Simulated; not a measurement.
# Gap series from Co(0001) / 4.0 Å vacuum / Co(0001), part 2 of 2

Aim: how fast does the conductance fall with the vacuum gap, starting from Co(0001) / 4.0 Å vacuum / Co(0001)?

unnamed code; plane-wave DFT, PBE, PAW files, collinear spin; density and current solved under bias between two reservoirs (Landauer), atoms on ideal sites; PAW set soft_1.

So far: Starting point; Gap of 4.0 Å.

### Step 2. Gap of 4.0 Å (continued)

Table of Hartree potential energy less that at 0 V, planar mean by z:

```tsv
z (Å)	0.4 V (eV)	0.8 V (eV)
5	0.186	0.371
10	0.201	0.402
15	0.196	0.393
20	0.179	0.358
25	0.168	0.347
30	0.153	0.312
35	-0.157	-0.338
40	-0.175	-0.356
45	-0.181	-0.361
50	-0.195	-0.390
55	-0.198	-0.395
60	-0.109	-0.221
```

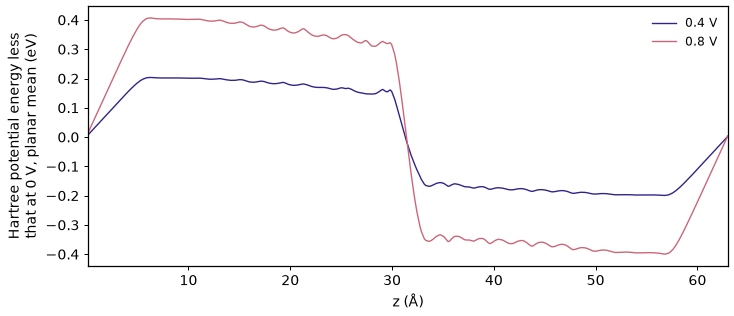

Hartree potential energy less that at 0 V, planar mean against z.

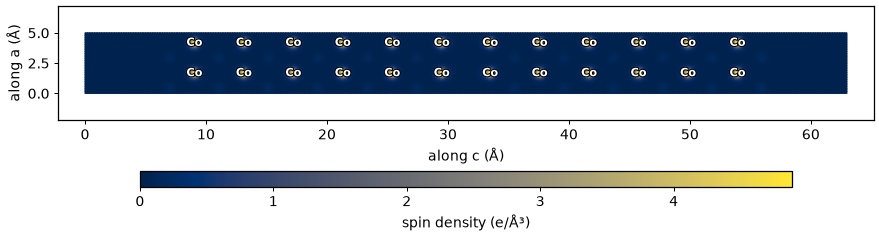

Spin density in the ca plane at fractional y = 0.333, with atoms of Co within 0.2 Å of it.

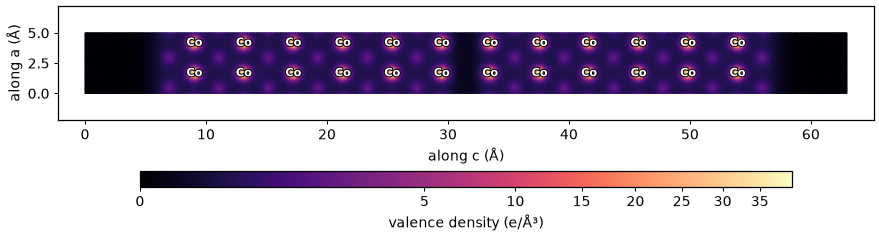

Valence density in the ca plane at fractional y = 0.333, with atoms of Co within 0.2 Å of it. It is the smooth field of the valence electrons, not physical close to the nuclei. The colour scale is stretched toward low values.

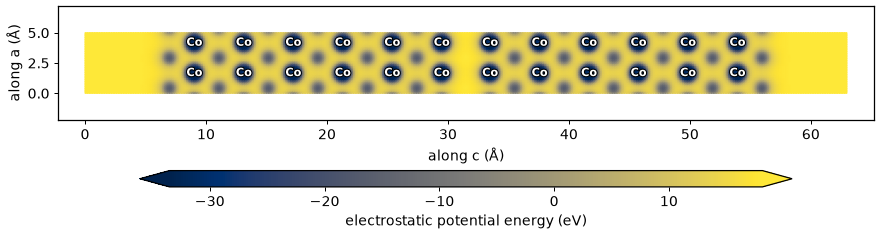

Electrostatic potential energy in the ca plane at fractional y = 0.333, with atoms of Co within 0.2 Å of it. With pseudopotentials it is smooth inside the atoms' cores, unlike the true potential.

I/V at 0.4 V is 0.1629 G0 per cell. The conductance at 0 V is 1.3 times that: the 0 V transmission averaged over ±0.2 eV is 0.20; the step from there to 0.16 is the change of the transmission under bias.

By hand: at 0.8 V the transmission averages 0.154 per spin between −V/2 and V/2, so I ≈ G0 T V = 7.748×10⁻⁵ S × 0.154 × 0.8 V = 9.5e-6 A, against 9.5e-6 A from the program's sum.

### Step 3. The sweep at 5.5 Å, gap 5.5 A, plane to plane

The gap changes to 5.5 Å.

The cell differs from the one that the last finished run ended in (c 62.982 → 64.482 Å).

File input.yaml:

```yaml
crystal:
  lattice:
    - [2.5054, 0.0, 0.0]
    - [-1.2527, 2.1697400466, 0.0]
    - [0.0, 0.0, 64.4823]
  atoms:
    - { symbol: Co, position: [0.3333333333, 0.6666666667, 0.1085569218], spin: 2.0 }
    - { symbol: Co, position: [0.6666666667, 0.3333333333, 0.1402656233], spin: 2.0 }
    - { symbol: Co, position: [0.3333333333, 0.6666666667, 0.1719743247], spin: 2.0 }
    - { symbol: Co, position: [0.6666666667, 0.3333333333, 0.2036830262], spin: 2.0 }
    - { symbol: Co, position: [0.3333333333, 0.6666666667, 0.2353917277], spin: 2.0 }
    - { symbol: Co, position: [0.6666666667, 0.3333333333, 0.2671004291], spin: 2.0 }
    - { symbol: Co, position: [0.3333333333, 0.6666666667, 0.2988091306], spin: 2.0 }
    - { symbol: Co, position: [0.6666666667, 0.3333333333, 0.330517832], spin: 2.0 }
    - { symbol: Co, position: [0.3333333333, 0.6666666667, 0.3622265335], spin: 2.0 }
    - { symbol: Co, position: [0.6666666667, 0.3333333333, 0.3939352349], spin: 2.0 }
    - { symbol: Co, position: [0.3333333333, 0.6666666667, 0.4256439364], spin: 2.0 }
    - { symbol: Co, position: [0.6666666667, 0.3333333333, 0.4573526379], spin: 2.0 }
    - { symbol: Co, position: [0.6666666667, 0.3333333333, 0.5426473621], spin: 2.0 }
    - { symbol: Co, position: [0.3333333333, 0.6666666667, 0.5743560636], spin: 2.0 }
    - { symbol: Co, position: [0.6666666667, 0.3333333333, 0.6060647651], spin: 2.0 }
    - { symbol: Co, position: [0.3333333333, 0.6666666667, 0.6377734665], spin: 2.0 }
    - { symbol: Co, position: [0.6666666667, 0.3333333333, 0.669482168], spin: 2.0 }
    - { symbol: Co, position: [0.3333333333, 0.6666666667, 0.7011908694], spin: 2.0 }
    - { symbol: Co, position: [0.6666666667, 0.3333333333, 0.7328995709], spin: 2.0 }
    - { symbol: Co, position: [0.3333333333, 0.6666666667, 0.7646082723], spin: 2.0 }
    - { symbol: Co, position: [0.6666666667, 0.3333333333, 0.7963169738], spin: 2.0 }
    - { symbol: Co, position: [0.3333333333, 0.6666666667, 0.8280256753], spin: 2.0 }
    - { symbol: Co, position: [0.6666666667, 0.3333333333, 0.8597343767], spin: 2.0 }
    - { symbol: Co, position: [0.3333333333, 0.6666666667, 0.8914430782], spin: 2.0 }
magnetization:
  spin_polarized: true
kpoints:
  mp_grid: { grid: [9, 9, 1] }
hamiltonian:
  xc: pbe
  pseudopotentials: { kind: paw, paw: { folder: soft_1 } }
scf:
  occupations: { method: fermi_dirac, width: 0.1 }
  max_iter: 80
output:
  current_voltage:
    leads: [[5, 7], [17, 19]]
    bias: [0.4, 0.8]
    kmesh: [20, 20]
    de: 0.036
    electrode_ends: [11, 12]
  write_potential: true
  write_density: true
  volumetric_format: npy
```

Launch:

```sh
> dft run input.yaml --threads 4 --pin off --max-ram 15360MiB --backend cpu --events-out ev --progress --plain --runs-dir out
```

Numbers of over 12 decimals in the logs are rounded to 6 here.

The log of the run:

```text
[...]
Crystal: 24 atoms, lattice volume = 350.530 Å³
Basis set: ecut = 420 eV, 6809 PW (Γ)
Bands: 274, of which v1, the nominal top of the filled ones, is band 204 counted from 1 (203 counted from 0)
Symmetry: 12 space group operations
[...]
k-points: 12 of 81 (time reversal used)
[...]
Starting moments: Σ|m| = 48 μB on 24 of 24 sites
[...]
SCF iter   1: F=—  HF=-123016.559259 eV  |F-HF|=—  |Δ(HF+E_count)|=         —  Δρ=5.27e-2 (↑3.08e-2 ↓5.27e-2)  dr2=4.69e1  dr2_m=1.32e0  M=42.842 μB ∫|m|=44.472 μB  β_m=0.30  ethr=3.10e-3  ⟨swp⟩=6.7  Hψ=25745  notcnv=0  defer=403
[...]
SCF iter  16: F=-123025.032127 eV  HF=-123025.032127 eV  |F-HF|=3.93e-8  |Δ(HF+E_count)|=   2.17e-8  Δρ=1.69e-6 (↑1.10e-6 ↓1.69e-6)  dr2=4.33e-8  dr2_m=1.73e-9  M=38.437 μB ∫|m|=42.650 μB  ethr=2.45e-11  ⟨swp⟩=12.3  Hψ=34001  notcnv=0
SCF 1 converged in 16 iterations: F = -123025.032127 eV  dr2 = 4.33e-8
[...]
bias +0 V, iteration  1: dr2 9.03e-2 eV, mean Fermi level 12.7203 eV
bias +0 V, iteration  2: dr2 4.03e-2 eV, mean Fermi level 12.7216 eV
bias +0 V, iteration  3: dr2 6.20e-3 eV, mean Fermi level 12.7186 eV
bias +0 V, iteration  4: dr2 1.47e-3 eV, mean Fermi level 12.7243 eV
bias +0 V, iteration  5: dr2 4.10e-4 eV, mean Fermi level 12.7227 eV
bias +0 V, iteration  6: dr2 5.78e-5 eV, mean Fermi level 12.7207 eV
bias +0 V, iteration  7: dr2 2.07e-5 eV, mean Fermi level 12.7210 eV
bias +0 V, iteration  8: dr2 2.14e-5 eV, mean Fermi level 12.7216 eV
bias +0 V, iteration  9: dr2 3.43e-6 eV, mean Fermi level 12.7218 eV
bias +0 V, iteration 10: dr2 5.66e-7 eV, mean Fermi level 12.7218 eV
bias +0 V, iteration 11: dr2 9.62e-7 eV, mean Fermi level 12.7218 eV
bias +0 V, iteration 12: dr2 8.57e-7 eV, mean Fermi level 12.7218 eV
bias +0 V, iteration 13: dr2 5.12e-7 eV, mean Fermi level 12.7217 eV
bias +0 V, iteration 14: dr2 3.93e-8 eV, mean Fermi level 12.7217 eV
bias +0.4 V, iteration  1: dr2 7.19e2 eV, mean Fermi level 12.7185 eV
bias +0.4 V, iteration  2: dr2 2.40e2 eV, mean Fermi level 12.7268 eV
bias +0.4 V, iteration  3: dr2 5.65e-1 eV, mean Fermi level 12.7200 eV
bias +0.4 V, iteration  4: dr2 1.22e0 eV, mean Fermi level 12.7196 eV
bias +0.4 V, iteration  5: dr2 3.15e-1 eV, mean Fermi level 12.7330 eV
bias +0.4 V, iteration  6: dr2 1.32e-1 eV, mean Fermi level 12.7208 eV
bias +0.4 V, iteration  7: dr2 2.47e-2 eV, mean Fermi level 12.7244 eV
bias +0.4 V, iteration  8: dr2 2.96e-2 eV, mean Fermi level 12.7198 eV
bias +0.4 V, iteration  9: dr2 4.29e-3 eV, mean Fermi level 12.7239 eV
bias +0.4 V, iteration 10: dr2 3.72e-3 eV, mean Fermi level 12.7220 eV
bias +0.4 V, iteration 11: dr2 8.91e-4 eV, mean Fermi level 12.7217 eV
bias +0.4 V, iteration 12: dr2 2.95e-5 eV, mean Fermi level 12.7218 eV
bias +0.4 V, iteration 13: dr2 1.58e-5 eV, mean Fermi level 12.7218 eV
bias +0.4 V, iteration 14: dr2 1.07e-5 eV, mean Fermi level 12.7219 eV
bias +0.4 V, iteration 15: dr2 1.35e-6 eV, mean Fermi level 12.7218 eV
bias +0.4 V, iteration 16: dr2 6.01e-7 eV, mean Fermi level 12.7218 eV
bias +0.4 V, iteration 17: dr2 6.71e-7 eV, mean Fermi level 12.7219 eV
bias +0.4 V, iteration 18: dr2 1.98e-7 eV, mean Fermi level 12.7218 eV
bias +0.4 V, iteration 19: dr2 3.85e-8 eV, mean Fermi level 12.7218 eV
bias +0.8 V, iteration  1: dr2 1.08e-2 eV, mean Fermi level 12.7217 eV
bias +0.8 V, iteration  2: dr2 5.22e-3 eV, mean Fermi level 12.7213 eV
bias +0.8 V, iteration  3: dr2 4.87e-4 eV, mean Fermi level 12.7214 eV
bias +0.8 V, iteration  4: dr2 1.52e-4 eV, mean Fermi level 12.7209 eV
bias +0.8 V, iteration  5: dr2 3.81e-4 eV, mean Fermi level 12.7214 eV
bias +0.8 V, iteration  6: dr2 2.03e-5 eV, mean Fermi level 12.7212 eV
bias +0.8 V, iteration  7: dr2 1.23e-5 eV, mean Fermi level 12.7212 eV
bias +0.8 V, iteration  8: dr2 1.08e-6 eV, mean Fermi level 12.7211 eV
bias +0.8 V, iteration  9: dr2 2.42e-7 eV, mean Fermi level 12.7211 eV
bias +0.8 V, iteration 10: dr2 1.67e-7 eV, mean Fermi level 12.7211 eV
bias +0.8 V, iteration 11: dr2 8.33e-8 eV, mean Fermi level 12.7211 eV
transmission: 300 of 2992 steps passed
transmission: 606 of 2992 steps passed
[...]
transmission: 2992 of 2992 steps passed
[...]
SCF converged after 16 iterations
Magnetization: 38.4372 μB (223.2186 up, 184.7814 down)
Absolute magnetization: 42.6981 μB (∫|ρ↑−ρ↓|, with the PAW one-centre terms)
[...]
Per-site moments (μB) at R_I (Å): [(1.770768, 1.033141), (1.688562, 1.033141), (1.650748, 1.033141), (1.656352, 1.033141), (1.656229, 1.033141), (1.653183, 1.033141), (1.653360, 1.033141), (1.656337, 1.033141), (1.656179, 1.033141), (1.650163, 1.033141), (1.688194, 1.033141), (1.769664, 1.033141), (1.769664, 1.033141), (1.688194, 1.033141), (1.650163, 1.033141), (1.656179, 1.033141), (1.656337, 1.033141), (1.653360, 1.033141), (1.653183, 1.033141), (1.656229, 1.033141), (1.656352, 1.033141), (1.650748, 1.033141), (1.688562, 1.033141), (1.770768, 1.033141)]
Free energy (F): -123025.032127 eV
[...]
Internal energy: -123024.219199 eV  (E = F + TS)
E sigma→0 (E₀):  -123024.625663 eV
Entropy (-TS):   -0.812927 eV (-33.872 meV/atom)
Fermi energy:    12.718186 eV
[...]
--- Band table (eV; the first three rows and the last of 24) ---
  k-point 0 ↑: bands = [... 200 lower, 11.1827, 11.1827, 11.1827, 11.1827, 11.3336, 11.3336, 11.3336, 11.3336, ... 66 higher]
  k-point 1 ↑: bands = [... 200 lower, 10.9852, 10.9852, 11.0461, 11.0673, 11.1393, 11.1393, 11.1506, 11.1760, ... 66 higher]
  k-point 2 ↑: bands = [... 200 lower, 11.0868, 11.0868, 11.1264, 11.1265, 11.2002, 11.2002, 11.2278, 11.2371, ... 66 higher]
  k-point 11 ↓: bands = [... 200 lower, 13.6098, 13.6100, 13.6575, 13.6576, 13.6576, 13.6578, 13.6649, 13.6650, ... 66 higher]
--- Current–voltage curve ---
[...]
electrodes : end at 29.49 and 34.99 Å
  density    : 290 bands, filled at a thermal energy of 1.000e-1 eV; current at 300 K
[...]
At 0 V the conductance is 2.8376e-6 S, 5.2199e13 S/m².
```

Elapsed: 25 min, on 4 threads of Arm Neoverse V1, shared host; peak memory 3.6 GiB; 1.6 h of CPU time.

Numbers from this step:

| Quantity | Value |
| --- | --- |
| free energy | -123025.0321 eV |
| energy at zero smearing | -123024.6257 eV |
| Fermi energy | 12.72 eV |
| absolute magnetization | 42.70 μB |
| conductance at 0 V | 5.22e13 S/m² |
| conductance at 0 V per cell | 0.03662 G₀ |
| current at 0.4 V | 5.98e-7 A |
| voltage drop at 0.4 V | 0.3928 V |
| current at 0.8 V | 1.15e-6 A |
| voltage drop at 0.8 V | 0.7875 V |
| I/V at the lowest positive bias, per cell | 0.01930 G₀ |

Cell area 5.436 Å². Current through one cell against bias:

```tsv
bias (V)	I (μA)	current ampere up (μA)	current_ampere down (μA)
0.000	0	0	0
0.400	0.598	0.307	0.291
0.800	1.15	0.543	0.612
```

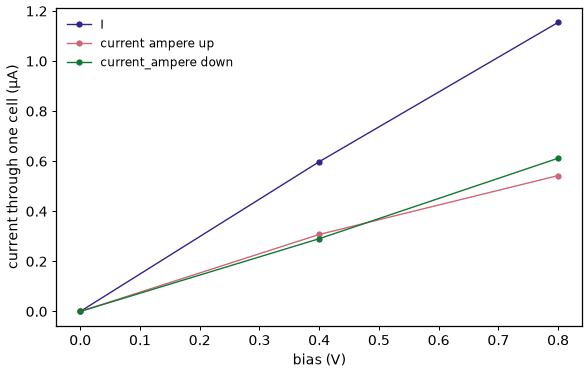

Current through one cell against bias.

Curves for up to five of the biases; the window between the two Fermi levels is ±V/2. Transmission per spin, zone mean, spin up against energy, zero at the mean Fermi level; read off at these points:

```tsv
energy (eV)	0 V	0.4 V	0.8 V
-0.684	-	-	0.00812
-0.576	-	-	0.00942
-0.468	-	0.0110	0.0113
-0.360	-	0.0128	0.0129
-0.252	0.0149	0.0151	0.0149
-0.144	0.0176	0.0181	0.0177
-0.036	0.0210	0.0220	0.0138
0.000	0.0226	0.0236	0.0145
0.036	0.0243	0.0252	0.0153
0.144	0.0303	0.0177	0.0181
0.216	0.0344	0.0197	0.0203
0.252	0.0315	0.0207	0.0216
0.360	-	0.0246	0.0263
0.468	-	0.0296	0.0353
0.576	-	-	0.0260
0.684	-	-	0.0334
```

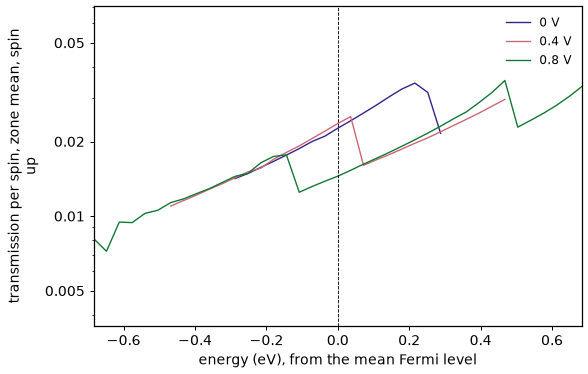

Transmission per spin, zone mean, spin up against energy.

Curves for up to five of the biases; the window between the two Fermi levels is ±V/2. The transmission per spin, zone mean, spin down by energy, zero at the mean Fermi level; read off at these points:

```tsv
energy (eV)	0 V	0.4 V	0.8 V
-0.684	-	-	0.0161
-0.576	-	-	0.0177
-0.468	-	0.0199	0.0246
-0.360	-	0.0205	0.0276
-0.252	0.0372	0.0344	0.0158
-0.180	0.0509	0.00987	0.0143
-0.144	0.0500	0.00621	0.0235
-0.036	0.0681	0.0140	0.0204
0.000	0.0396	0.0172	0.0222
0.036	0.0625	0.0241	0.00645
0.144	0.0193	0.0268	0.0147
0.180	0.0289	0.0200	0.0163
0.252	0.0153	0.0157	0.0211
0.360	-	0.0110	0.0248
0.468	-	0.0122	0.0153
0.576	-	-	0.0131
0.684	-	-	0.0140
```

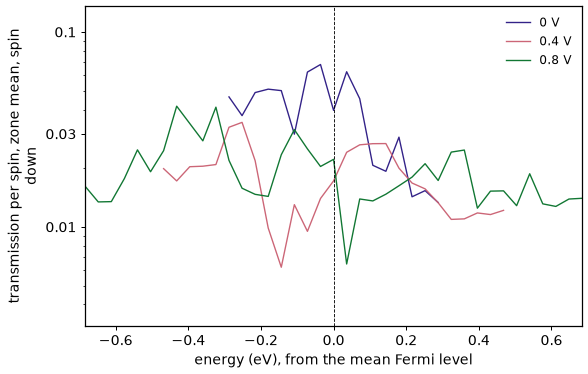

Transmission per spin, zone mean, spin down against energy.

Open channels of the leads at 0 V, zone mean against energy, zero at the Fermi level:

```tsv
energy (eV)	channels left up	channels_left down	channels right up	channels_right down
-0.288	0.557	1.21	0.557	1.21
-0.252	0.555	1.28	0.555	1.28
-0.216	0.555	1.31	0.555	1.31
-0.180	0.54	1.19	0.54	1.19
-0.144	0.54	1.27	0.54	1.27
-0.108	0.54	1.32	0.54	1.32
-0.072	0.54	1.41	0.54	1.41
-0.036	0.51	1.35	0.51	1.35
0.000	0.54	1.32	0.54	1.32
0.036	0.54	1.27	0.54	1.27
0.072	0.54	1.29	0.54	1.29
0.108	0.57	1.26	0.57	1.26
0.144	0.6	1.23	0.6	1.23
0.180	0.6	1.28	0.6	1.28
0.216	0.66	1.26	0.66	1.26
0.252	0.72	1.26	0.72	1.26
0.288	0.705	1.20	0.705	1.20
```

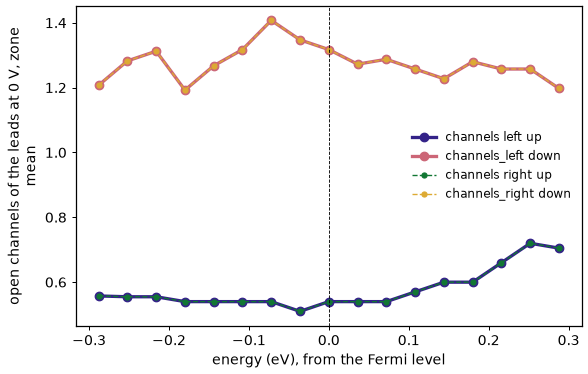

Open channels of the leads at 0 V, zone mean against energy.

Hartree potential energy less that at 0 V, planar mean against z:

```tsv
z (Å)	0.4 V (eV)	0.8 V (eV)
5	0.184	0.368
10	0.200	0.399
15	0.200	0.398
20	0.197	0.395
25	0.196	0.393
30	0.190	0.387
35	-0.196	-0.396
40	-0.194	-0.391
45	-0.197	-0.395
50	-0.199	-0.398
55	-0.200	-0.400
60	-0.166	-0.336
```

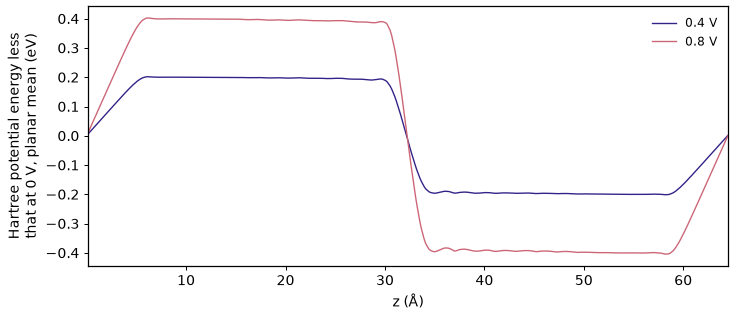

Hartree potential energy less that at 0 V, planar mean, plotted against z.

I/V at 0.4 V is 0.01930 G0 per cell, against 0.1629 at 4 Å. The conductance at 0 V is 1.9 times that: the 0 V transmission averaged over ±0.2 eV is 0.033; the step from there to 0.019 is the change of the transmission under bias.

By hand for the two widest gaps: β = ln(0.163/0.0193) / (5.5 − 4) Å = 1.42 Å⁻¹, and ħ²β²/8m = 0.9525 eV Å² × β² = 1.93 eV.

### Step 4. Differences of the sweep at 4.0 Å

This step: plane-wave DFT, PBE, PAW files, collinear spin; density and current solved under bias between two reservoirs (Landauer), differences of the sweep; PAW set soft_1.

The dI/dV by differences by bias:

```tsv
bias (V)	dI/dV by differences (G0 a cell)
0.200	0.163
0.600	0.142
```

### Step 5. Differences of the sweep at 5.5 Å

dI/dV by differences against bias:

```tsv
bias (V)	dI/dV by differences (G0 a cell)
0.200	0.0193
0.600	0.0180
```

### Step 6. The decay with the gap

This step: plane-wave DFT, PBE, PAW files, collinear spin; density and current solved under bias between two reservoirs (Landauer), atoms on ideal sites; fit of ln against the gap; PAW set soft_1.

Table of conductance at 0 V by gap:

```tsv
gap (Å)	conductance at 0 V (S/m²)
4.000	3.0e14
5.500	5.2e13
```

Table of current at 0.8 V by gap:

```tsv
gap (Å)	current at 0.8 V (μA)
4.000	9.46
5.500	1.15
```

### Step 7. Outcome

```json
{
  "I/V at 0.4 V, gap 4 Å": "0.1629 G0 per cell",
  "I/V at 0.4 V, gap 5.5 Å": "0.01930 G0 per cell",
  "decay constant β between the two widest gaps": "1.42 Å⁻¹",
  "apparent barrier ħ²β²/8m from the widest gaps": "1.93 eV"
}
```

In words: Between the two widest gaps the current (at 0.4 V) falls by a factor of 4.1 per ångström (β = 1.4 Å⁻¹), an apparent barrier of 1.9 eV. The gaps are counted from plane to plane of nuclei. That is far under a work function; overlap of the surface potentials can't be assumed to explain it, and resonant states of the two faces may carry the current. The conductance at 0 V is 1.3 times I/V at 4 Å and 1.9 times I/V at 5.5 Å. At 5.5 Å the 0 V transmission averaged over ±0.2 eV is 0.033; the step from there to 0.019 is the change of the transmission under bias. The decay is taken from the current. At 0.8 V the share of the bias that falls between the cuts in the two leads rises from 89 % at 4 Å to 98.4 % at 5.5 Å. On every other k-point the current at 5.5 Å differs by up to 23 % (at 0.4 V), so the mesh isn't converged. One magnetic start was tried, and the two spins conduct in parallel without mixing.

[Logs are printed without paths, hosts, clocks, repeated set-up lines and the standing remarks that a program may print on its own settings, such as how far it seeks lower states.]

[Hosts, paths, dates, database ids (printed as entryN), source tags and the programs' standing remarks are cut or masked in the printed files.]
